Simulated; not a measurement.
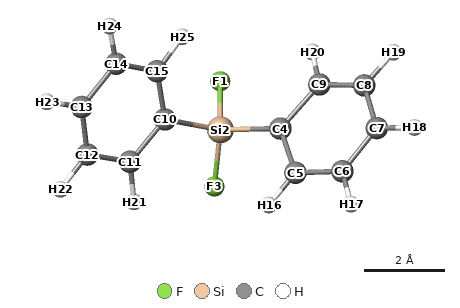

This is the input geometry for a relaxation of C12H10F2Si (coarse preliminary run). The picture is a ball-and-stick view, seen at a tilt.

The start comes from a force field.

These are results of RKS PBE-D4/def2-SVP, not measurements.

The input:
```yaml
crystal:
  periodic: [false, false, false]
  atoms:
    - {symbol: F, position_ang: [1.904500, -1.746700, 1.651600]}
    - {symbol: Si, position_ang: [1.013700, -1.454100, 0.298300]}
    - {symbol: F, position_ang: [1.178700, -2.655000, -0.750600]}
    - {symbol: C, position_ang: [-0.721800, -1.237000, 0.708200]}
    - {symbol: C, position_ang: [-1.770200, -1.213700, -0.320000]}
    - {symbol: C, position_ang: [-3.125000, -1.034200, 0.010100]}
    - {symbol: C, position_ang: [-3.499100, -0.932100, 1.343800]}
    - {symbol: C, position_ang: [-2.538400, -0.958700, 2.351300]}
    - {symbol: C, position_ang: [-1.219200, -1.114500, 2.091100]}
    - {symbol: C, position_ang: [1.546000, 0.160900, -0.470000]}
    - {symbol: C, position_ang: [1.833200, 0.223800, -1.847200]}
    - {symbol: C, position_ang: [2.252100, 1.434900, -2.445000]}
    - {symbol: C, position_ang: [2.282100, 2.611500, -1.710700]}
    - {symbol: C, position_ang: [2.016200, 2.554500, -0.316000]}
    - {symbol: C, position_ang: [1.651200, 1.326200, 0.268600]}
    - {symbol: H, position_ang: [-1.485300, -1.261000, -1.333400]}
    - {symbol: H, position_ang: [-3.854400, -0.990700, -0.784200]}
    - {symbol: H, position_ang: [-4.589400, -0.795600, 1.596800]}
    - {symbol: H, position_ang: [-2.886800, -0.897800, 3.403300]}
    - {symbol: H, position_ang: [-0.547500, -1.144000, 2.882100]}
    - {symbol: H, position_ang: [1.754400, -0.659000, -2.510900]}
    - {symbol: H, position_ang: [2.484100, 1.424400, -3.539100]}
    - {symbol: H, position_ang: [2.656300, 3.549400, -2.197600]}
    - {symbol: H, position_ang: [2.117600, 3.459400, 0.257000]}
    - {symbol: H, position_ang: [1.473800, 1.324900, 1.343000]}
basis:
  gaussian: {orbitals: def2-SVP}
hamiltonian: {xc: pbe, dispersion: d4}
relax: {f_tol: 0.03, max_steps: 200}
```

Command:
```bash
dft run in.yaml --threads 11 --pin off --events-out ev --progress --plain --max-ram 174080MiB --backend cuda --devices 0, --max-vram 75GiB
```

Where does the relaxation end?

The energy falls by 0.665 eV in 18 accepted moves (20 points after the start). The largest force component goes from 4 to 0.015 eV/Å. The line search rejected the trial steps at points 10, 16 of the run, counted from 0. The largest move after the best rigid fit is that of H25, 1.22 Å. By element the largest moves are H 1.22 Å, C 0.71 Å, Si 0.20 Å, F 0.17 Å. Some distances before and after: Si2–C4 1.796 → 1.861 Å, C9–H20 1.038 → 1.101 Å, C4–C5 1.469 → 1.414 Å, C8–C9 1.354 → 1.402 Å. Bond angles that change, for instance: C4–Si2–C10 105.4° → 114.2°, F1–Si2–F3 110.4° → 104.5°, C5–C4–C9 114.5° → 118.8°. Among other motions, torsion angles change about Si2–C4 by about 30°, Si2–C10 by about 30°.

Step by step:

```json
{"step": "0", "E − E(0), eV": "0.0000", "largest force component, eV/Å": "3.9567", "note": ""}
{"step": "1", "E − E(0), eV": "-0.4992", "largest force component, eV/Å": "1.4557", "note": ""}
{"step": "2", "E − E(0), eV": "-0.5923", "largest force component, eV/Å": "0.3147", "note": ""}
{"step": "3", "E − E(0), eV": "-0.6093", "largest force component, eV/Å": "0.0302", "note": ""}
{"step": "4", "E − E(0), eV": "-0.6116", "largest force component, eV/Å": "0.0406", "note": ""}
{"step": "5", "E − E(0), eV": "-0.6159", "largest force component, eV/Å": "0.0895", "note": ""}
{"step": "6", "E − E(0), eV": "-0.6188", "largest force component, eV/Å": "0.0831", "note": ""}
{"step": "7", "E − E(0), eV": "-0.6228", "largest force component, eV/Å": "0.1262", "note": ""}
{"step": "8", "E − E(0), eV": "-0.6270", "largest force component, eV/Å": "0.1100", "note": ""}
{"step": "9", "E − E(0), eV": "-0.6349", "largest force component, eV/Å": "0.1499", "note": ""}
{"step": "10", "E − E(0), eV": "-0.6324", "largest force component, eV/Å": "0.2558", "note": "rejected"}
{"step": "11", "E − E(0), eV": "-0.6432", "largest force component, eV/Å": "0.0716", "note": ""}
{"step": "12", "E − E(0), eV": "-0.6478", "largest force component, eV/Å": "0.0809", "note": ""}
{"step": "13", "E − E(0), eV": "-0.6531", "largest force component, eV/Å": "0.0874", "note": ""}
{"step": "14", "E − E(0), eV": "-0.6565", "largest force component, eV/Å": "0.0806", "note": ""}
{"step": "15", "E − E(0), eV": "-0.6609", "largest force component, eV/Å": "0.0744", "note": ""}
{"step": "16", "E − E(0), eV": "-0.6524", "largest force component, eV/Å": "0.3668", "note": "rejected"}
{"step": "17", "E − E(0), eV": "-0.6628", "largest force component, eV/Å": "0.0250", "note": ""}
{"step": "18", "E − E(0), eV": "-0.6642", "largest force component, eV/Å": "0.0233", "note": ""}
{"step": "19", "E − E(0), eV": "-0.6646", "largest force component, eV/Å": "0.0315", "note": ""}
{"step": "20", "E − E(0), eV": "-0.6648", "largest force component, eV/Å": "0.0146", "note": ""}
```

The structure at the end:

```xyz
25

F     1.7964   -1.6293    1.5977
Si    0.9060   -1.2876    0.2642
F     1.1577   -2.5624   -0.7355
C    -0.8694   -1.1744    0.8112
C    -1.8398   -0.5703   -0.0211
C    -3.1802   -0.4919    0.3838
C    -3.5673   -1.0129    1.6294
C    -2.6128   -1.6069    2.4711
C    -1.2726   -1.6858    2.0658
C     1.5313    0.2269   -0.6184
C     2.3807    0.1092   -1.7421
C     2.8575    1.2529   -2.3989
C     2.4891    2.5292   -1.9433
C     1.6383    2.6621   -0.8339
C     1.1612    1.5183   -0.1774
H    -1.5431   -0.1518   -0.9968
H    -3.9271   -0.0212   -0.2738
H    -4.6190   -0.9498    1.9489
H    -2.9158   -2.0102    3.4497
H    -0.5255   -2.1476    2.7300
H     2.6676   -0.8903   -2.1043
H     3.5200    1.1493   -3.2721
H     2.8623    3.4266   -2.4607
H     1.3442    3.6624   -0.4804
H     0.4871    1.6314    0.6874
```

After the run, drawn alike:

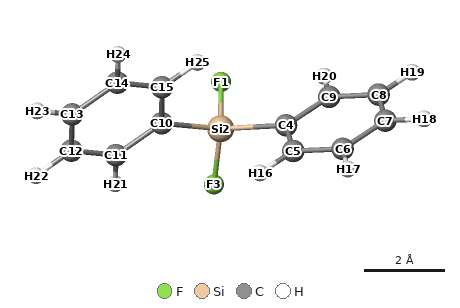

The run behind this (25 atoms in its input) took 28 s of wall time on one NVIDIA H100 GPU, with 11 threads of AMD EPYC 7R13. The host was shared with other jobs. The program was a development build.
